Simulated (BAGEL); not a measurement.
# A workflow on YNH2ClF (SMILES [NH2][Y]([F])[Cl])

We compute the energy (HF/ANO-RCC-MB), then the energy (HF/ANO-RCC-VDZ), then a single-point energy (HF/ANO-RCC-VDZP), then the energy (HF/ANO-RCC-VTZP) of YNH2ClF. 

The results are computed with BAGEL 1.2.2.

2 further runs of the same task are left out: 2 set aside as unsound or not needed.

## Step 1: The molecule

YNH2ClF has 6 atoms, charge 0, and is taken as a singlet. As SMILES, `[NH2][Y]([F])[Cl]`. The coordinates come from a PBE0-D4/def2-TZVP relaxation. This is one conformer, not always the lowest.

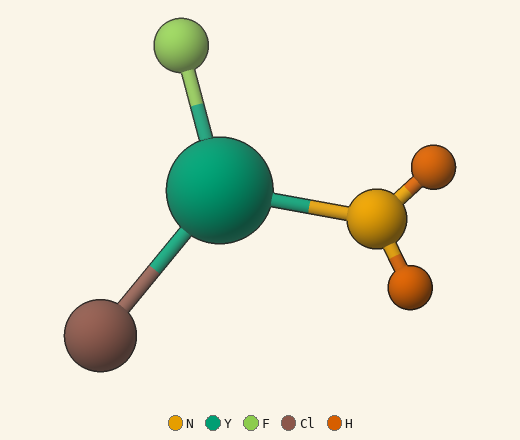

The structure, seen from a chosen angle (nitrogen amber, yttrium teal, fluorine green, chlorine brown, hydrogen orange).

## Step 2: The energy at HF/ANO-RCC-MB (DKH2, density fitting with AutoAux, property dipole) (run 1)

input.json reads:

```json
{ "bagel" : [

{
  "title" : "molecule",
  "basis" : "ano-rcc-mb.json",
  "df_basis" : "ano-rcc-mb-autoaux.json",
  "angstrom" : true,
  "dkh" : true,
  "geometry" : [
    { "atom" : "N", "xyz" : [      -0.153900,       1.178300,       0.030200 ] },
    { "atom" : "Y", "xyz" : [       0.237900,      -0.901600,      -0.008700 ] },
    { "atom" : "F", "xyz" : [       2.101600,      -1.432200,       0.449100 ] },
    { "atom" : "Cl", "xyz" : [      -1.604900,      -2.456100,      -0.599200 ] },
    { "atom" : "H", "xyz" : [      -1.039100,       1.628800,      -0.172600 ] },
    { "atom" : "H", "xyz" : [       0.500400,       1.918800,       0.254800 ] }
  ]
},

{ "title" : "hf", "multipole" : 2 },

{ "title" : "print", "file" : "orbitals.molden", "orbitals" : true }

]}
```

The basis set ANO-RCC-MB is read from a file made from the Basis Set Exchange's data (not shown).

On the command line:

```console
$ BAGEL_NUM_THREADS=1 BAGEL input.json > input.out
```

Log:

```text
* using 1 threads per process

  ===============================================================
  ===============================================================

  *** Geometry ***

  { "atom" : "N", "xyz" : [     -0.290829,      2.226664,      0.057070 ] },
  { "atom" : "Y", "xyz" : [      0.449566,     -1.703777,     -0.016441 ] },
  { "atom" : "F", "xyz" : [      3.971448,     -2.706466,      0.848676 ] },
  { "atom" : "Cl", "xyz" : [     -3.032821,     -4.641356,     -1.132324 ] },
  { "atom" : "H", "xyz" : [     -1.963614,      3.077986,     -0.326167 ] },
  { "atom" : "H", "xyz" : [      0.945619,      3.626006,      0.481502 ] },

  Number of auxiliary basis functions:      790

  Since a DF basis is specified, we compute 2- and 3-index integrals:
    o Being stored without compression. Storage requirement is 0.015 GB

  Number of basis functions:       48
  Number of electrons      :       74

    * METHOD: MOLECULE                             0.66

  *** RHF ***

  === Nuclear Repulsion ===
   377.1822864003

      * DIIS with orbital gradients will be used.

  === RHF iteration (ano-rcc-mb.json) ===
      0      -3998.77409175          0.01163827           0.10
      1      -3998.86983287          0.00587417           0.14
      2      -3998.88950426          0.00077279           0.10
      3      -3998.89001254          0.00024507           0.09
      4      -3998.89007105          0.00005738           0.09
      5      -3998.89007555          0.00001339           0.09
      6      -3998.89007584          0.00000204           0.10
      7      -3998.89007585          0.00000056           0.09
      8      -3998.89007585          0.00000015           0.09
      9      -3998.89007585          0.00000003           0.10
     10      -3998.89007585          0.00000001           0.09
     11      -3998.89007585          0.00000000           0.09
    * SCF iteration converged.

    * Permanent dipole moment:
           (   -0.326251,    -1.312467,    -0.170832) a.u.

    * Permanent second moment (around the center of charge):
          Qxx   -47.380673
          Qxy    -2.910057
          Qyy   -39.953495
          Qxz    -3.882285
          Qyz    -1.202343
          Qzz   -34.542469

    * METHOD: HF                                   1.75

    * METHOD: PRINT                                0.00

  ===============================================================
```

It took 2.6 s on 1 thread of Arm Neoverse V2, shared host; peak memory 0.13 GiB.

## Step 3: The energy at HF/ANO-RCC-VDZ (DKH2, density fitting with AutoAux, property dipole) (run 2)

input.json reads:

```json
{ "bagel": [

{
  "title": "molecule",
  "basis": "ano-rcc-vdz.json",
  "df_basis": "ano-rcc-vdz-autoaux.json",
  "angstrom": true,
  "dkh": true,
  "geometry": [
    { "atom": "N", "xyz": [   -0.153900,    1.178300,    0.030200 ] },
    { "atom": "Y", "xyz": [    0.237900,   -0.901600,   -0.008700 ] },
    { "atom": "F", "xyz": [    2.101600,   -1.432200,    0.449100 ] },
    { "atom": "Cl", "xyz": [   -1.604900,   -2.456100,   -0.599200 ] },
    { "atom": "H", "xyz": [   -1.039100,    1.628800,   -0.172600 ] },
    { "atom": "H", "xyz": [    0.500400,    1.918800,    0.254800 ] }
  ]
},
{
  "title": "hf",
  "multipole": 2
},
{
  "title": "print",
  "file": "orbitals.molden",
  "orbitals": true
}

]}
```

The basis set ANO-RCC-VDZ is read from a file made from the Basis Set Exchange's data (not shown).

On the command line:

```console
$ BAGEL_NUM_THREADS=1 BAGEL input.json > input.out
```

Log:

```text
* using 1 threads per process

  ===============================================================
  ===============================================================

  *** Geometry ***

  { "atom" : "N", "xyz" : [     -0.290829,      2.226664,      0.057070 ] },
  { "atom" : "Y", "xyz" : [      0.449566,     -1.703777,     -0.016441 ] },
  { "atom" : "F", "xyz" : [      3.971448,     -2.706466,      0.848676 ] },
  { "atom" : "Cl", "xyz" : [     -3.032821,     -4.641356,     -1.132324 ] },
  { "atom" : "H", "xyz" : [     -1.963614,      3.077986,     -0.326167 ] },
  { "atom" : "H", "xyz" : [      0.945619,      3.626006,      0.481502 ] },

  Number of auxiliary basis functions:      790

  Since a DF basis is specified, we compute 2- and 3-index integrals:
    o Being stored without compression. Storage requirement is 0.032 GB

  Number of basis functions:       71
  Number of electrons      :       74

    * METHOD: MOLECULE                             0.69

  *** RHF ***

  === Nuclear Repulsion ===
   377.1822864003

      * DIIS with orbital gradients will be used.

  === RHF iteration (ano-rcc-vdz.json) ===
      0      -3998.55973024          0.03247229           0.19
      1      -3998.74898801          0.02703390           0.16
      2      -3998.99683682          0.00177535           0.14
      3      -3998.99814321          0.00074181           0.15
      4      -3998.99845289          0.00019138           0.15
      5      -3998.99847693          0.00005066           0.15
      6      -3998.99847997          0.00001579           0.15
      7      -3998.99848032          0.00000377           0.15
      8      -3998.99848034          0.00000137           0.15
      9      -3998.99848034          0.00000081           0.15
     10      -3998.99848034          0.00000026           0.15
     11      -3998.99848034          0.00000009           0.15
     12      -3998.99848034          0.00000004           0.15
     13      -3998.99848034          0.00000001           0.15
    * SCF iteration converged.

    * Permanent dipole moment:
           (   -0.086209,    -1.366035,    -0.111027) a.u.

    * Permanent second moment (around the center of charge):
          Qxx   -49.024856
          Qxy    -2.706135
          Qyy   -39.799443
          Qxz    -4.374115
          Qyz    -1.153881
          Qzz   -34.402187

    * METHOD: HF                                   2.79

    * METHOD: PRINT                                0.01

  ===============================================================
```

It took 3.9 s on 1 thread of Arm Neoverse V2, shared host; peak memory 0.17 GiB.

Run 3 isn't shown in full; the table further down has it.

## Step 4: A single-point energy at HF/ANO-RCC-VTZP (DKH2, density fitting with AutoAux, property dipole) (run 4)

job.json reads:

```json
{ "bagel": [

{
  "title": "molecule",
  "basis": "ano-rcc-vtzp.json",
  "df_basis": "ano-rcc-vtzp-autoaux.json",
  "angstrom": "true",
  "dkh": "true",
  "geometry": [
    { "atom": "N", "xyz": [   -0.153900,    1.178300,    0.030200 ] },
    { "atom": "Y", "xyz": [    0.237900,   -0.901600,   -0.008700 ] },
    { "atom": "F", "xyz": [    2.101600,   -1.432200,    0.449100 ] },
    { "atom": "Cl", "xyz": [   -1.604900,   -2.456100,   -0.599200 ] },
    { "atom": "H", "xyz": [   -1.039100,    1.628800,   -0.172600 ] },
    { "atom": "H", "xyz": [    0.500400,    1.918800,    0.254800 ] }
  ]
},
{ "title": "hf", "charge": 0, "multipole": 2 },
{ "title": "print", "file": "orbitals.molden", "orbitals": "true" }

]}
```

The basis set ANO-RCC-VTZP is read from a file made from the Basis Set Exchange's data (not shown).

On the command line:

```console
$ BAGEL_NUM_THREADS=1 BAGEL job.json > job.out
```

Log:

```text
* using 1 threads per process

  ===============================================================
  ===============================================================

  *** Geometry ***

  { "atom" : "N", "xyz" : [     -0.290829,      2.226664,      0.057070 ] },
  { "atom" : "Y", "xyz" : [      0.449566,     -1.703777,     -0.016441 ] },
  { "atom" : "F", "xyz" : [      3.971448,     -2.706466,      0.848676 ] },
  { "atom" : "Cl", "xyz" : [     -3.032821,     -4.641356,     -1.132324 ] },
  { "atom" : "H", "xyz" : [     -1.963614,      3.077986,     -0.326167 ] },
  { "atom" : "H", "xyz" : [      0.945619,      3.626006,      0.481502 ] },

  Number of auxiliary basis functions:     1434

  Since a DF basis is specified, we compute 2- and 3-index integrals:
    o Being stored without compression. Storage requirement is 0.414 GB

  Number of basis functions:      190
  Number of electrons      :       74

    * METHOD: MOLECULE                             5.77

  *** RHF ***

  === Nuclear Repulsion ===
   377.1822864003

      * DIIS with orbital gradients will be used.

  === RHF iteration (ano-rcc-vtzp.json) ===
      0      -3998.53860980          0.01930277           1.40
      1      -3998.77184151          0.01472794           1.37
      2      -3999.08041029          0.00113279           1.36
      3      -3999.08289927          0.00044456           1.43
      4      -3999.08330887          0.00013047           1.39
      5      -3999.08334757          0.00003266           1.42
      6      -3999.08335162          0.00001008           1.37
      7      -3999.08335205          0.00000306           1.42
      8      -3999.08335208          0.00000121           1.38
      9      -3999.08335208          0.00000057           1.42
     10      -3999.08335209          0.00000023           1.38
     11      -3999.08335208          0.00000008           1.42
     12      -3999.08335209          0.00000003           1.37
     13      -3999.08335209          0.00000001           1.42
     14      -3999.08335208          0.00000000           1.37
    * SCF iteration converged.

    * Permanent dipole moment:
           (   -0.100555,    -0.949597,    -0.086893) a.u.

    * Permanent second moment (around the center of charge):
          Qxx   -44.948659
          Qxy    -1.680502
          Qyy   -38.698213
          Qxz    -3.393783
          Qyz    -0.853667
          Qzz   -33.495968

    * METHOD: HF                                  24.72

    * METHOD: PRINT                                0.06

  ===============================================================
```

It took 31 s on 1 thread of Arm Neoverse V2, shared host; peak memory 0.91 GiB.

## Step 5: Overview of the runs

```tsv
run	level	energy (Eh)	dipole moment (D)	HOMO energy (eV)	LUMO energy (eV)	wall time
1	HF/ANO-RCC-MB (DKH2, density fitting with AutoAux, property dipole)	-3998.890076	3.46	-10.85	0.32	2.6 s
2	HF/ANO-RCC-VDZ (DKH2, density fitting with AutoAux, property dipole)	-3998.998480	3.49	-11.03	-0.04	3.9 s
3	HF/ANO-RCC-VDZP (DKH2, density fitting with AutoAux, property dipole)	-3999.056276	2.73	-10.75	0.21	12 s
4	HF/ANO-RCC-VTZP (DKH2, density fitting with AutoAux, property dipole)	-3999.083352	2.44	-10.68	0.22	31 s
```

Convergence of the HOMO energy of singlet YNH2ClF with the basis set, against the last point:

```tsv
basis set	from the last (eV)	wall time
ANO-RCC-MB	-0.1695	2.6 s
ANO-RCC-VDZ	-0.3512	3.9 s
ANO-RCC-VDZP	-0.0767	12 s
ANO-RCC-VTZP	+0.0000	31 s
```

Convergence of the total energy of singlet YNH2ClF with the basis set, against the last point:

```tsv
basis set	from the last (mEh)	wall time
ANO-RCC-MB	+193.276	2.6 s
ANO-RCC-VDZ	+84.872	3.9 s
ANO-RCC-VDZP	+27.076	12 s
ANO-RCC-VTZP	+0.000	31 s
```

## Step 6: Results

| quantity | value |
| --- | --- |
| run 4, HF/ANO-RCC-VTZP: total energy | -3999.08335 Eh |
| run 4, HF/ANO-RCC-VTZP: dipole moment | 2.44 D |
| run 4, HF/ANO-RCC-VTZP: HOMO energy | -10.68 eV |
| run 4, HF/ANO-RCC-VTZP: LUMO energy | 0.22 eV |
| run 4, HF/ANO-RCC-VTZP: HOMO–LUMO gap | 10.89 eV |

In words: For the HOMO energy of singlet YNH2ClF to stay within 0.1 eV of the last point, ANO-RCC-VDZP is the first point of the series from which all later ones do (12 s against 31 s). The dipole moment (its size) runs from 2.44 D (HF/ANO-RCC-VTZP) to 3.49 D (HF/ANO-RCC-VDZ). The HOMO–LUMO gap runs from 10.89 eV (HF/ANO-RCC-VTZP) to 11.16 eV (HF/ANO-RCC-MB). In run 1 the basis is minimal, so the values are rough. All runs together took 49 s, the longest 31 s.
